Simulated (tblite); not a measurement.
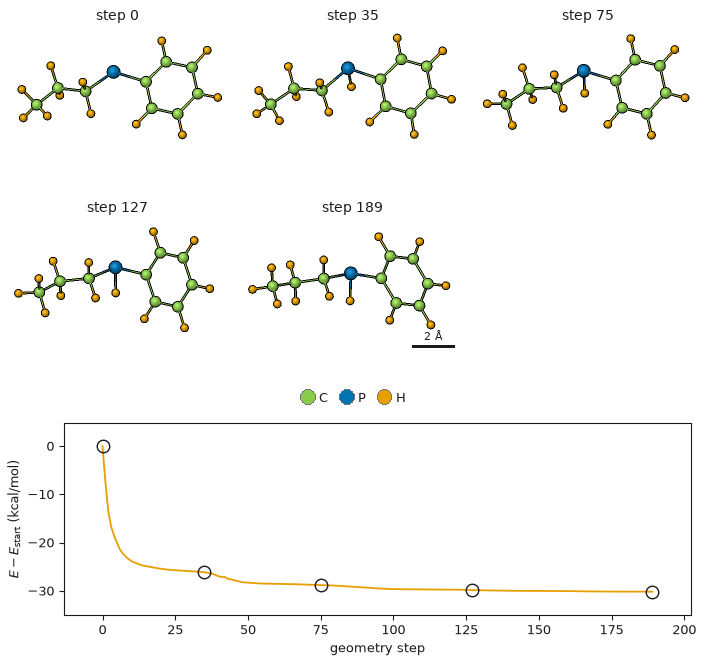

Frames of a relaxation of C₉H₁₃P, marked on the history of the run. The picture is a ball-and-stick view, seen at a tilt.

Computed with GFN2-xTB geometry optimisation, gas phase in tblite. 

### What happens along the run?

The energy falls by 30.2 kcal/mol in 189 geometry steps. The largest move after the best rigid fit is that of an H atom, 1.76 Å. By element the largest moves are H 1.76 Å, C 0.89 Å, P 0.76 Å. Near-neighbour distances that change, for instance: C–H 1.142 → 1.088 Å, C–H 1.107 → 1.081 Å, C–P 1.841 → 1.867 Å, C–H 1.116 → 1.093 Å. Bond angles that change, for instance: C–P–H 115.5° → 95.0°, C–P–H 115.4° → 95.1°, C–P–C 107.2° → 97.5°. Among other motions, torsion angles change about C–C by about 50°. The run took 1.8 s on 1 thread of Arm Neoverse V1, with other jobs on the host. From step 0 to 35: an H atom moves most (0.74 Å), energy −26.2 kcal/mol. From step 35 to 75: an H atom moves most (0.59 Å), energy −2.65 kcal/mol. From step 75 to 127: an H atom moves most (0.73 Å), energy −1.04 kcal/mol. From step 127 to 189: an H atom moves most (0.71 Å), energy −0.33 kcal/mol.

```json
{"step": "0", "E − E(0), kcal/mol": "0.00"}
{"step": "1", "E − E(0), kcal/mol": "-7.53"}
{"step": "2", "E − E(0), kcal/mol": "-13.57"}
{"step": "3", "E − E(0), kcal/mol": "-16.78"}
{"step": "4", "E − E(0), kcal/mol": "-18.62"}
{"step": "5", "E − E(0), kcal/mol": "-20.09"}
{"step": "6", "E − E(0), kcal/mol": "-21.46"}
{"step": "7", "E − E(0), kcal/mol": "-22.27"}
{"step": "8", "E − E(0), kcal/mol": "-22.94"}
{"step": "9", "E − E(0), kcal/mol": "-23.45"}
{"step": "10", "E − E(0), kcal/mol": "-23.85"}
{"step": "19", "E − E(0), kcal/mol": "-25.33"}
{"step": "29", "E − E(0), kcal/mol": "-25.88"}
{"step": "38", "E − E(0), kcal/mol": "-26.53"}
{"step": "48", "E − E(0), kcal/mol": "-28.23"}
{"step": "57", "E − E(0), kcal/mol": "-28.52"}
{"step": "67", "E − E(0), kcal/mol": "-28.65"}
{"step": "76", "E − E(0), kcal/mol": "-28.83"}
{"step": "85", "E − E(0), kcal/mol": "-29.12"}
{"step": "95", "E − E(0), kcal/mol": "-29.52"}
{"step": "104", "E − E(0), kcal/mol": "-29.69"}
{"step": "114", "E − E(0), kcal/mol": "-29.73"}
{"step": "123", "E − E(0), kcal/mol": "-29.78"}
{"step": "132", "E − E(0), kcal/mol": "-29.92"}
{"step": "142", "E − E(0), kcal/mol": "-30.00"}
{"step": "151", "E − E(0), kcal/mol": "-30.02"}
{"step": "161", "E − E(0), kcal/mol": "-30.06"}
{"step": "170", "E − E(0), kcal/mol": "-30.14"}
{"step": "180", "E − E(0), kcal/mol": "-30.17"}
{"step": "189", "E − E(0), kcal/mol": "-30.18"}
```
